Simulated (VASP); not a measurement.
# MnS: cell size against the level of theory

Which functional gives the lattice of MnS as experiment finds it, and is a dearer one worth its cost? The levels: LDA, PBEsol, PBE, r2SCAN, PBE + D3(BJ), r2SCAN + rVV10, revPBE + D3(BJ) and PBE + D4. LASPH is on for some levels and off for others; the table marks which. The start is a cell from a database of measured crystal structures.

Calculated with VASP 6.6.1; LDA, DFT+U (Mn d 4 eV), spin-polarised from a ferromagnetic start (one magnetic atom a cell); plane waves and PAW (Mn_pv, S), in the first sound run; inputs show where later runs differ.

The database entry behind the starting cell differs from later determinations by our own check (an axis about 0.2 % short against later determinations), so it need not match the best structure at ambient conditions.

## 1. The structure

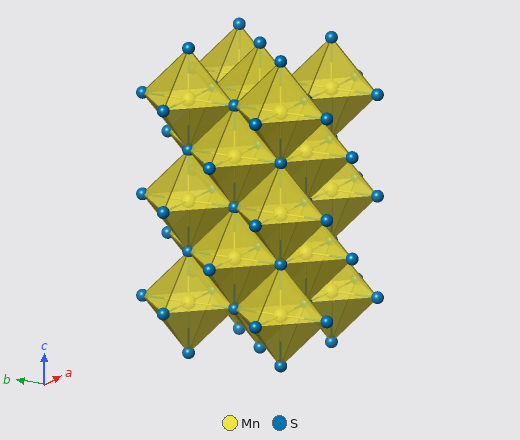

The cell as given, from a free direction (manganese yellow, sulfur blue). 1×1×2 cells are drawn. This picture shows the conventional cell, with its axes. Some periodic images of atoms are drawn too.

Structure file:

```
Mn S
1.0
     0.00000    2.60450    2.60450
     2.60450    0.00000    2.60450
     2.60450    2.60450    0.00000
Mn S
1 1
Direct
  0.00000 0.00000 0.00000
  0.50000 0.50000 0.50000
```

## 2. Magnetic order: ferromagnetic

The properties of a magnet depend on its order, so a few collinear patterns are compared first on the cell as listed, beginning with all moments parallel. LDA, the lowest rung, knows the local density alone. A Hubbard U penalises fractional filling of the localised shell, which semilocal functionals favour.

INCAR

```
SYSTEM = MnS
PREC = Accurate
ENCUT = 400
EDIFF = 1E-06
NELM = 100
ISMEAR = -1
SIGMA = 0.05
LREAL = .FALSE.
ALGO = Normal
GGA = CA
NBANDS = 19
ISPIN = 2
MAGMOM = 4 0
LDAU = .TRUE.
LDAUTYPE = 2
LDAUL = 2 -1
LDAUU = 4 0
LDAUJ = 0 0
LDAUPRINT = 1
LASPH = .TRUE.
LMAXMIX = 4
LORBIT = 11
LWAVE = .FALSE.
LCHARG = .FALSE.
KPAR = 4
ISIF = 2
```

POSCAR

```
MnS
1.0
    0.0000000000      2.6045000000      2.6045000000
    2.6045000000      0.0000000000      2.6045000000
    2.6045000000      2.6045000000      0.0000000000
Mn S
1 1
Direct
    0.0000000000      0.0000000000      0.0000000000
    0.5000000000      0.5000000000      0.5000000000
```

KPOINTS

```
Automatic mesh
0
Gamma
7 7 7
0 0 0
```

PAW data sets: Mn_pv and S (PBE family, release 64).

Started as:

```sh
> mpirun -np 4 vasp_std
```

What it wrote:

```text
[banner, memory and clock lines left out]
running    4 mpi-ranks, on    1 nodes
 distrk:  each k-point on    1 cores,    4 groups
 distr:  one band on    1 cores,    1 groups

 POSCAR found type information on POSCAR MnS
 POSCAR found :  2 types and       2 ions
|                                                                             |
|               ----> ADVICE to this user running VASP <----                  |
|                                                                             |
|     You enforced a specific xc type in the INCAR file but a different       |
|     [... a line on the potential file left out ...]
|     I HOPE YOU KNOW WHAT YOU ARE DOING!                                     |
|                                                                             |

 LDA part: xc-table for (Slater(with rela. corr.)+CA(PZ))
 , standard interpolation
 POSCAR, INCAR and KPOINTS ok, starting setup
 FFT: planning ... GRIDC
 FFT: planning ... GRID_SOFT
 FFT: planning ... GRID
 WAVECAR not read
 entering main loop
       N       E                     dE             d eps       ncg     rms          rms(c)
DAV:   1     0.130677189927E+03    0.13068E+03   -0.91355E+03  1552   0.855E+02
DAV:   2    -0.682004257425E+01   -0.13750E+03   -0.12962E+03  1601   0.258E+02
DAV:   3    -0.132323772009E+02   -0.64123E+01   -0.63567E+01  1771   0.628E+01
DAV:   4    -0.133046321204E+02   -0.72255E-01   -0.72222E-01  1699   0.686E+00
DAV:   5    -0.133057203041E+02   -0.10882E-02   -0.10882E-02  1686   0.864E-01    0.113E+01
DAV:   6    -0.134680682799E+02   -0.16235E+00   -0.70422E+00  1666   0.299E+01    0.126E+01
DAV:   7    -0.137328020931E+02   -0.26473E+00   -0.66339E-01  1607   0.793E+00    0.685E+00
DAV:   8    -0.137490902295E+02   -0.16288E-01   -0.66428E-02  1770   0.232E+00    0.356E+00
DAV:   9    -0.137475157469E+02    0.15745E-02   -0.11906E-02  1710   0.126E+00    0.470E-01
DAV:  10    -0.137478890585E+02   -0.37331E-03   -0.24474E-03  1694   0.612E-01    0.219E-01
DAV:  11    -0.137478997475E+02   -0.10689E-04   -0.19594E-04  1671   0.117E-01    0.916E-02
DAV:  12    -0.137479088968E+02   -0.91494E-05   -0.34531E-05  1682   0.407E-02    0.553E-02
DAV:  13    -0.137479113506E+02   -0.24538E-05   -0.49794E-06  1681   0.214E-02    0.376E-02
DAV:  14    -0.137479142658E+02   -0.29152E-05   -0.25651E-06  1539   0.185E-02    0.534E-03
DAV:  15    -0.137479142754E+02   -0.96302E-08   -0.34322E-07   820   0.410E-03
   1 F= -.13747914E+02 E0= -.13747619E+02  d E =-.589921E-03  mag=     4.9974
```

Run time: 11 s. Hardware: 4 MPI ranks of AMD EPYC 7R43, shared host; peak memory 0.42 GiB; 41 s of CPU time.

Lines that name or quote the potential files are left out of all logs, and their timing lines are given in words.

Parts of OUTCAR (step 2):

```text
ion  position               nearest neighbor table
   1  0.000  0.000  0.000-   2 2.60   2 2.60   2 2.60   2 2.60   2 2.60   2 2.60
   2  0.500  0.500  0.500-   1 2.60   1 2.60   1 2.60   1 2.60   1 2.60   1 2.60

  LATTYP: Found a face centered cubic cell.
 ALAT       =     5.2090000000

 Subroutine GETGRP returns: Found 48 space group operations
 (whereof 48 operations were pure point group operations)

The static configuration has the point symmetry O_h .

 Found     20 irreducible k-points:

   k-points           NKPTS =     20   k-points in BZ     NKDIM =     20   number of bands    NBANDS=     19

   dimension x,y,z NGX =    24 NGY =   24 NGZ =   24
   dimension x,y,z NGXF=    48 NGYF=   48 NGZF=   48

   ENCUT  =  400.0 eV  29.40 Ry    5.42 a.u.   6.01  6.01  6.01*2*pi/ulx,y,z

   NELECT =      19.0000    total number of electrons

 k-points in reciprocal lattice and weights: Automatic mesh
   0.00000000  0.00000000  0.00000000       0.003
   0.14285714  0.00000000  0.00000000       0.023
   0.28571429  0.00000000  0.00000000       0.023
   0.42857143  0.00000000  0.00000000       0.023
   0.14285714  0.14285714  0.00000000       0.017
   0.28571429  0.14285714  0.00000000       0.070
   0.42857143  0.14285714  0.00000000       0.070
  -0.42857143  0.14285714  0.00000000       0.070
  -0.28571429  0.14285714  0.00000000       0.070
[...]
-0.42857143  0.42857143  0.14285714       0.070
  -0.28571429  0.42857143  0.14285714       0.070

atom =   1  type =  1  l = 2

 onsite density matrix

spin component  1

  0.9323  0.0000 -0.0000 -0.0000 -0.0000
  0.0000  0.9323 -0.0000  0.0000  0.0000
 -0.0000 -0.0000  0.9547 -0.0000 -0.0000
 -0.0000  0.0000 -0.0000  0.9323  0.0000
 -0.0000  0.0000 -0.0000  0.0000  0.9547

spin component  2

  0.0176 -0.0000  0.0000 -0.0000  0.0000
 -0.0000  0.0176 -0.0000 -0.0000  0.0000
  0.0000 -0.0000  0.0848  0.0000 -0.0000
 -0.0000 -0.0000  0.0000  0.0176 -0.0000
  0.0000  0.0000 -0.0000 -0.0000  0.0848

 occupancies and eigenvectors

  o =  0.0176  v =  0.0000  0.0000  0.0000  0.0000  0.0000  0.0017  0.9996  0.0000 -0.0282  0.0000      0.0000  0.0000  0.0000  0.0000  0.0000  0.0000  0.0000  0.0000  0.0000  0.0000
  o =  0.0176  v =  0.0000  0.0000  0.0000  0.0000  0.0000  0.0015  0.0282 -0.0000  0.9996  0.0000      0.0000  0.0000  0.0000  0.0000  0.0000  0.0000  0.0000  0.0000  0.0000  0.0000
  o =  0.0176  v =  0.0000  0.0000  0.0000  0.0000  0.0000  1.0000 -0.0017 -0.0000 -0.0014 -0.0000      0.0000  0.0000  0.0000  0.0000  0.0000  0.0000  0.0000  0.0000  0.0000  0.0000
  o =  0.0848  v =  0.0000  0.0000  0.0000  0.0000  0.0000  0.0000 -0.0000  0.0345  0.0000  0.9994      0.0000  0.0000  0.0000  0.0000  0.0000  0.0000  0.0000  0.0000  0.0000  0.0000
  o =  0.0848  v =  0.0000  0.0000  0.0000  0.0000  0.0000 -0.0000  0.0000 -0.9994 -0.0000  0.0345      0.0000  0.0000  0.0000  0.0000  0.0000  0.0000  0.0000  0.0000  0.0000  0.0000
  o =  0.9323  v =  1.0000  0.0000  0.0000  0.0000  0.0000  0.0000  0.0000  0.0000  0.0000  0.0000      0.0000  0.0000  0.0000  0.0000  0.0000  0.0000  0.0000  0.0000  0.0000  0.0000
  o =  0.9323  v =  0.0000  0.1444  0.0000  0.9895 -0.0000  0.0000  0.0000  0.0000  0.0000  0.0000      0.0000  0.0000  0.0000  0.0000  0.0000  0.0000  0.0000  0.0000  0.0000  0.0000
  o =  0.9323  v =  0.0000  0.9895 -0.0000 -0.1444 -0.0000  0.0000  0.0000  0.0000  0.0000  0.0000      0.0000  0.0000  0.0000  0.0000  0.0000  0.0000  0.0000  0.0000  0.0000  0.0000
  o =  0.9547  v =  0.0000 -0.0000 -0.9999  0.0000 -0.0101  0.0000  0.0000  0.0000  0.0000  0.0000      0.0000  0.0000  0.0000  0.0000  0.0000  0.0000  0.0000  0.0000  0.0000  0.0000
  o =  0.9547  v =  0.0000  0.0000 -0.0101  0.0000  0.9999  0.0000  0.0000  0.0000  0.0000  0.0000      0.0000  0.0000  0.0000  0.0000  0.0000  0.0000  0.0000  0.0000  0.0000  0.0000

 average (electrostatic) potential at core
       1 -68.2645       2 -84.9537

 E-fermi :   6.3611

 spin component 1
 k-point     1 :       0.0000    0.0000    0.0000
  band No.  band energies     occupation
    ...
      8       1.3747      1.00000
      9       1.3747      1.00000
     10       4.7066      1.00000
     11       4.7066      1.00000
     12       4.7066      1.00000
     13       8.0812      0.00000
     14      14.6853      0.00000
     15      14.6853      0.00000
     16      14.6853      0.00000
     17      16.8121      0.00000
    ...

 k-point     2 :       0.1429    0.0000    0.0000
  band No.  band energies     occupation
    ...
      8       1.4454      1.00000
      9       1.4454      1.00000
     10       3.6178      1.00000
     11       5.0143      1.00000
     12       5.0143      1.00000
     13       9.2168      0.00000
     14      13.4750      0.00000
     15      14.5011      0.00000
     16      14.5011      0.00000
     17      16.1570      0.00000
    ...

 k-point     3 :       0.2857    0.0000    0.0000
  band No.  band energies     occupation
    ...
      8       1.6181      1.00000
      9       1.6182      1.00000
     10       2.6203      1.00000
     11       5.6364      1.00000
     12       5.6364      1.00000
     13       9.8050      0.00000
     14      13.0046      0.00000
     15      13.0046      0.00000
     16      13.5010      0.00000
     17      16.9058      0.00000
    ...

 k-point     4 :       0.4286    0.0000    0.0000
  band No.  band energies     occupation
    ...
      8       1.7634      1.00000
      9       1.7634      1.00000
     10       2.4454      1.00000
     11       6.1259      0.99102
     12       6.1259      0.99102
     13       9.2443      0.00000
     14      11.8822      0.00000
     15      11.8822      0.00000
     16      14.6943      0.00000
     17      17.9162      0.00000
    ...

 k-point     5 :       0.1429    0.1429    0.0000
  band No.  band energies     occupation
    ...
      8       1.3811      1.00000
      9       1.3869      1.00000
     10       4.2056      1.00000
     11       4.5228      1.00000
     12       4.5228      1.00000
     13       9.7560      0.00000
     14      13.3157      0.00000
     15      13.7544      0.00000
     16      14.7213      0.00000
     17      14.7213      0.00000
    ...

 k-point     6 :       0.2857    0.1429    0.0000
  band No.  band energies     occupation
    ...
      8       1.4867      1.00000
      9       1.6198      1.00000
     10       3.0335      1.00000
     11       4.6418      1.00000
     12       5.1592      1.00000
     13      10.6174      0.00000
     14      11.9883      0.00000
     15      12.9018      0.00000
     16      14.3450      0.00000
     17      15.7206      0.00000
    ...

  Total       -0.6907486     -0.6907486     -0.6907486      0.0000000     -0.0000000      0.0000000
  in kB      -31.3204168    -31.3204168    -31.3204168      0.0000000     -0.0000000      0.0000000
  external PRESSURE =     -31.3204168 kB  Pullay stress =       0.0000000 kB

  energy-cutoff  :      400.00
  volume of cell :       35.33
      direct lattice vectors                 reciprocal lattice vectors
     0.000000000  2.604500000  2.604500000    -0.191975427  0.191975427  0.191975427
     2.604500000  0.000000000  2.604500000     0.191975427 -0.191975427  0.191975427
     2.604500000  2.604500000  0.000000000     0.191975427  0.191975427 -0.191975427

 POSITION                                       TOTAL-FORCE (eV/Angst)
 -----------------------------------------------------------------------------------
      0.00000      0.00000      0.00000         0.000000      0.000000     -0.000000
      2.60450      2.60450      2.60450         0.000000     -0.000000      0.000000
 -----------------------------------------------------------------------------------
    total drift:                                0.000000     -0.000000     -0.000000

  FREE ENERGIE OF THE ION-ELECTRON SYSTEM (eV)
  ---------------------------------------------------
  free  energy   TOTEN  =       -13.7479142754 eV

  energy  without entropy=      -13.7473243543  energy(sigma->0) =      -13.74761931

 total charge
# of ion       s       p       d       tot
------------------------------------------
    1        0.230   6.181   4.910  11.321
    2        1.312   2.418   0.000   3.730
--------------------------------------------------
tot          1.542   8.599   4.910  15.051

 magnetization (x)
# of ion       s       p       d       tot
------------------------------------------
    1        0.042   0.033   4.474   4.550
    2        0.020   0.084   0.000   0.104
--------------------------------------------------
tot          0.062   0.117   4.474   4.653

[... 6 further parts left out ...]
```

The gap is read on the k-mesh alone, so it is an upper bound where the band edges lie off the mesh. Direct gaps are counted within one spin. The valence top and the conduction bottom belong to opposite spins. The PAW data sets were made with PBE, though LDA sets exist; this is a small mismatch. At this level the cell is under a tension of 3.1 GPa, so at these settings it is away from equilibrium.

Numbers from this step:

```
SCF cycles                                        : 15
electrons                                         : 19
bands                                             : 19
irreducible k-points                              : 20
symmetry operations                               : 48
free energy (TOTEN)                               : -13.75 eV
energy at zero smearing                           : -13.75 eV
Fermi energy                                      : 6.361 eV
pressure                                          : -3.132 GPa
moment of the cell, from the last line of the log : 4.997 μB
metallic                                          : no
valence top at k                                  : -0.2857, 0.1429, 0
conduction bottom at k                            : 0.4286, 0.4286, 0
least direct gap on the k-mesh, within one spin   : 2.867 eV
gap on the k-mesh                                 : 0.3441 eV
```

Spin moment in the PAW sphere by atom:

```
atom  spin moment in the PAW sphere (μB)
 Mn1                                4.55
  S2                                0.10
```

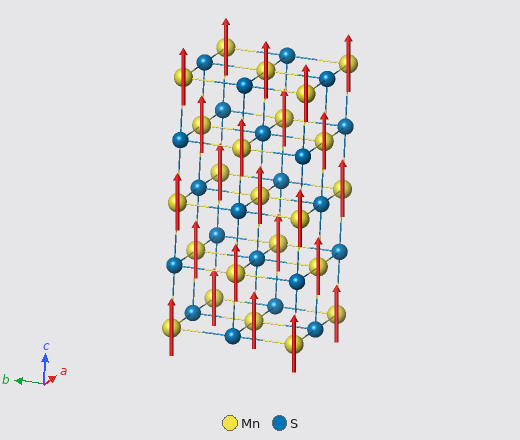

Spin moment in the PAW sphere as arrows, the longest 4.55 μB. Up and down stand for the sign. Arrows give size and sign along the axis of quantisation, drawn up and down the page. 1×1×2 conventional cells are drawn. Some periodic images of atoms are drawn too.

The run ends ferromagnetic with a largest moment of 4.55 μB, and the mesh shows a gap of 0.34 eV.

(Continued in part 2 of 7.)

[Lines on the potential files, build, host, timing and source positions are cut from VASP's logs without a mark.]

[Logs are printed without paths, hosts, clocks, repeated set-up lines and the standing remarks that a program may print on its own settings, such as how far it seeks lower states.]

[Hosts, paths, dates, database ids (printed as entryN), source tags and the programs' standing remarks are cut or masked in the printed files.]

[A measured line is paired with the nearest computed mode of its activity, which favours agreement.]

[In band tables of VASP the shares of atoms and orbitals are scaled to a sum of 1 inside the atoms' spheres.]
